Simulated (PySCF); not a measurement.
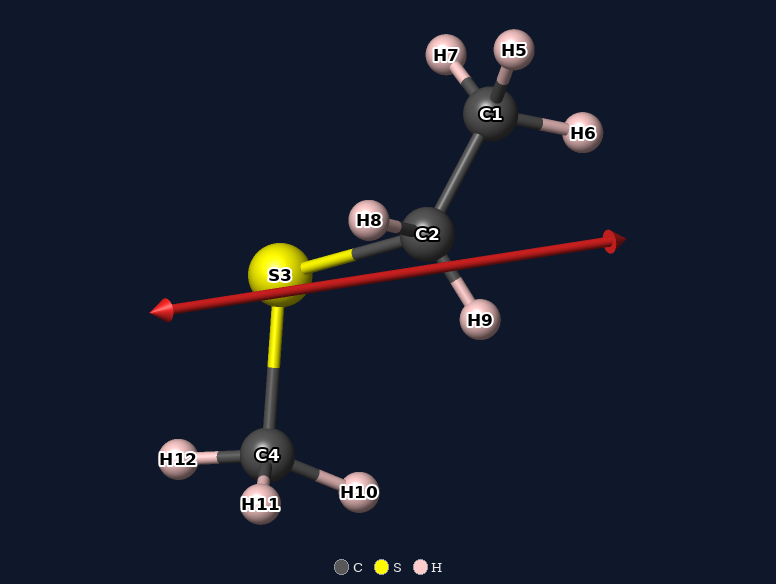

The double arrow shows the direction of the transition dipole to excited singlet state 2 (its length means nothing). Geometry: a frame of a GFN2-xTB molecular-dynamics simulation, not a minimum. Level of theory: TDDFT PBE0/def2-SVPD, vertical, gas phase, core orbitals frozen in the response (PySCF 2.14.0).

Question: Where does the transition lie, and how strong is it?

Answer: 5.60 eV (222 nm), oscillator strength 0.023, mainly HOMO → LUMO+1 (weight 0.91); transition dipole 1.05 D.

Cost: the TDDFT PBE0/def2-SVPD run behind this (12 atoms in its input) took 29 s of wall time on one thread (processor not recorded).
